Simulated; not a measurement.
CHBFNO: several calculations on one system

### Relaxation

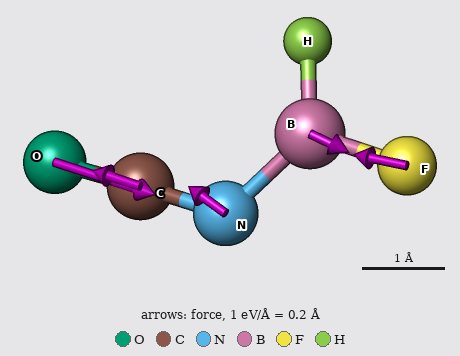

Starting geometry of CHBFNO (coarse preliminary run) with the computed forces as purple arrows. A ball-and-stick model, seen at a tilt.

All numbers below come from RKS PBE-D4/def2-SVP. Set-up: force threshold 0.03 eV/Å; at most 250 steps.

**What follows when this structure is relaxed?**

It isn't relaxed: the largest force vector, on the O atom, is 7.61 eV/Å. The final displacements follow the starting forces only in part (cosine between the two patterns 0.35). After 13 geometry steps the energy has fallen by 22.9 kcal/mol. The largest force component goes from 5.7 to 0.014 eV/Å. The atom that moves furthest after the best rigid fit is the N atom (0.48 Å). By element the largest moves are N 0.48 Å, O 0.47 Å, H 0.43 Å, F 0.34 Å, B 0.14 Å, C 0.09 Å. Near-neighbour distances that change, for instance: B–F 1.446 → 1.331 Å, C–O 1.277 → 1.178 Å, C–N 1.284 → 1.214 Å, B–N 1.475 → 1.420 Å. Bond angles that change, for instance: C–N–B 122.0° → 158.3°, N–B–F 121.6° → 118.6°, F–B–H 117.1° → 119.1°. Cost: 20 s on 4 threads of Arm Neoverse N1 (shared host).

### Relaxation

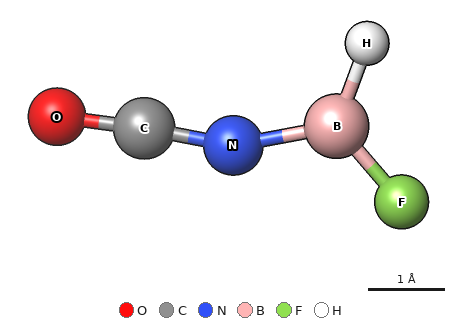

Starting structure of CHBFNO. Style: ball-and-stick. Shown at a tilt.

The calculation used an electronic-structure code, RKS PBE0-D4/def2-TZVP.

Input file:
```yaml
crystal:
  periodic: [false, false, false]
  atoms:
    - {symbol: O, position_ang: [0.861371, -2.336596, 1.022159]}
    - {symbol: C, position_ang: [0.537140, -1.337463, 0.489406]}
    - {symbol: N, position_ang: [0.240479, -0.327536, -0.114946]}
    - {symbol: B, position_ang: [-0.368218, 0.931564, -0.362854]}
    - {symbol: F, position_ang: [-0.152288, 1.522580, -1.535671]}
    - {symbol: H, position_ang: [-1.076483, 1.483451, 0.455806]}
basis:
  gaussian: {orbitals: def2-TZVP}
hamiltonian: {xc: pbe0, dispersion: d4}
relax: {f_tol: 0.005, max_steps: 200}
```

Launched with:
```bash
dft run in.yaml --threads 4 --pin off --events-out ev --progress --plain --max-ram 8704MiB
```

Where does the relaxation end?

Answer. After 9 accepted moves (10 points after the start) the energy has fallen by 0.058 eV. The largest force component goes from 1.6 to 0.00042 eV/Å. The line search rejected the trial step at point 4 of the run, counted from 0. The largest moves after the best rigid fit, 0.16 Å, are those of O1 and N3. Largest moves by element: O 0.16 Å, N 0.16 Å, H 0.15 Å, F 0.08 Å, C 0.05 Å, B 0.05 Å. Among the contacts that change: B4–H6 1.215 → 1.193 Å, O1–C2 1.178 → 1.158 Å, B4–F5 1.331 → 1.318 Å, C2–N3 1.214 → 1.203 Å. Among the angles between lasting bonds that change: C2–N3–B4 158.3° → 144.6°.

Step by step:

```csv
step,"E − E(0), eV","largest force component, eV/Å",note
0,0.0000,1.5685,
1,-0.0455,0.1841,
2,-0.0471,0.1090,
3,-0.0489,0.1329,
4,-0.0425,1.0217,rejected
5,-0.0562,0.1965,
6,-0.0576,0.1462,
7,-0.0584,0.0316,
8,-0.0584,0.0093,
9,-0.0584,0.0063,
10,-0.0584,0.0004,
```

Final geometry:

```xyz
6

O     0.7631   -2.2320    1.1013
C     0.5202   -1.2920    0.4699
N     0.3209   -0.3518   -0.2535
B    -0.3427    0.8940   -0.3713
F    -0.2002    1.5704   -1.4933
H    -1.0192    1.3474    0.5009
```

After the run, drawn alike:

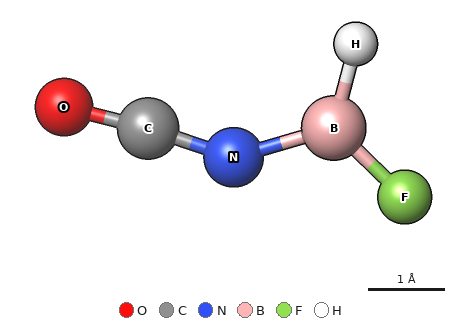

### A change

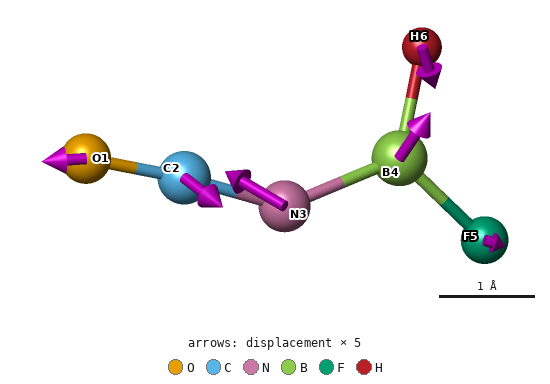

CHBFNO. The purple arrows show how the atoms are displaced, magnified 5 times. The picture is a ball-and-stick view, seen at a tilt.

The calculation used RHF-CCSD(T), frozen core/def2-TZVPP.

Question: Describe the change and its computed effect.

Answer: All atoms are moved at random (σ = 0.12 Å) from the PBE0-D4/def2-TZVP minimum. Energy change: +64.4 kcal/mol. The largest force is 25 eV/Å, on C2. The forces point partly back along the displacements (cosine −0.52). At other levels of theory the same distortion costs 63.3 kcal/mol (RKS PBE-D4/def2-TZVPP), 64.7 kcal/mol (RKS r2SCAN-D4/def2-TZVPP), 66.2 kcal/mol (RKS PBE0-D4/def2-TZVPP), 63.9 kcal/mol (RKS wB97M-V/def2-TZVPP). Among the bonded contacts that change: B4–H6 1.193 → 1.018 Å, O1–C2 1.158 → 1.310 Å, N3–B4 1.416 → 1.550 Å, C2–N3 1.203 → 1.074 Å. Bond angles that change, for instance: O1–C2–N3 175.6° → 162.7°, N3–B4–F5 118.1° → 114.8°.

### Distortion

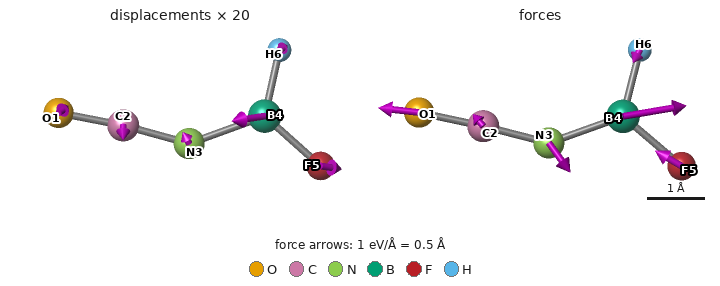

Left: CHBFNO, with purple arrows for the displacements applied to it. Right: the displaced structure with the computed forces. The picture is a ball-and-stick view, seen face on.

The calculation used an electronic-structure code, RHF-CCSD(T), frozen core/def2-TZVPP.

Q: Describe the distortion and the response.

A: All atoms are moved at random (σ = 0.02 Å) from the PBE0-D4/def2-TZVP minimum. Energy change: +1.82 kcal/mol. The largest force is 2.3 eV/Å, on B4. The forces mostly point back along the displacements (cosine −0.78). At other levels of theory the same distortion costs 1.41 kcal/mol (RKS PBE-D4/def2-TZVPP), 1.47 kcal/mol (RKS r2SCAN-D4/def2-TZVPP), 1.37 kcal/mol (RKS PBE0-D4/def2-TZVPP), 1.40 kcal/mol (RKS wB97M-V/def2-TZVPP). Near-neighbour distances before and after: B4–F5 1.318 → 1.353 Å, N3–B4 1.416 → 1.388 Å, B4–H6 1.193 → 1.213 Å, C2–N3 1.203 → 1.192 Å. Among the angles between lasting bonds that change: F5–B4–H6 119.2° → 116.0°.
